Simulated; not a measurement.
# 1T-SnSe₂ 3 layers: electron bands in an electric field

1T-SnSe₂ 3 layers; a = 3.835 Å in the plane. Calculated with the PBE functional (a plane-wave cutoff of 420 eV and 12 × 12 × 1 k-points). The field stands at right angles to the layer. Each panel has its zero at its own valence-band top.

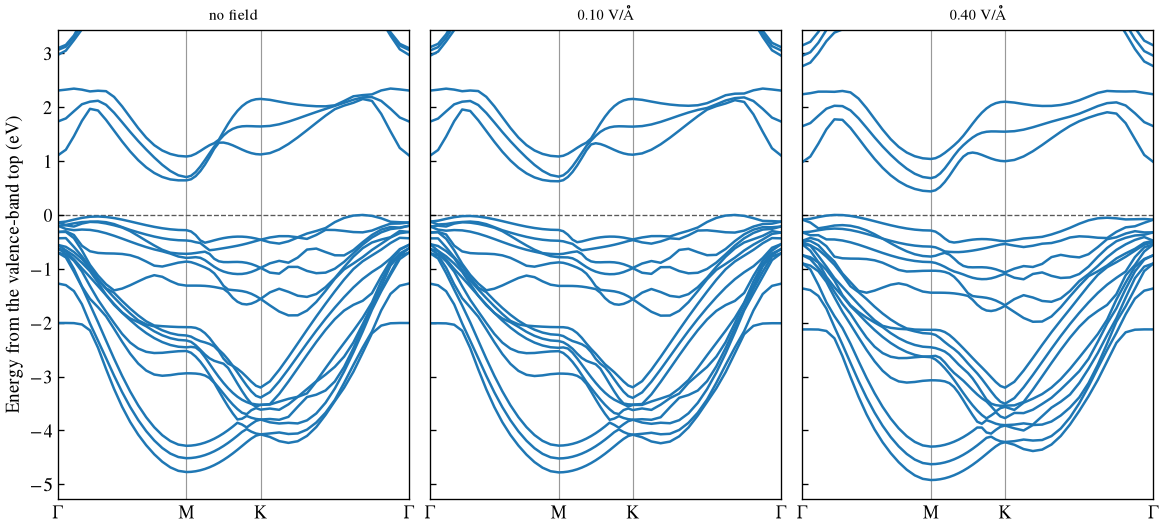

| field | gap on the path (eV) | smallest vertical gap (eV) | valence top | conduction bottom |
| --- | --- | --- | --- | --- |
| no field | 0.64 | 0.92 | between Γ and K (about 31 % of the way from Γ) | M |
| 0.10 V/Å | 0.62 | 0.90 | between Γ and K (about 31 % of the way from Γ) | M |
| 0.40 V/Å | 0.44 | 0.73 | between Γ and M (about 25 % of the way from Γ) | M |

The gap on this path is largest with no field, 0.64 eV, and smallest with 0.40 V/Å, 0.44 eV. Spin–orbit coupling is left out.

Measured cost of the runs behind these results (PBE-D3(BJ), SnSe2, 9 atoms, k-mesh 12×12×1, cutoff 420 eV), all on 4 threads of Intel Xeon at 2.50GHz (Skylake/Cascade Lake), shared host:

| run | runs | wall time |
| --- | --- | --- |
| SCF, bands and DOS | 1 | 78 s |
| SCF and bands | 2 | 84 to 91 s each |
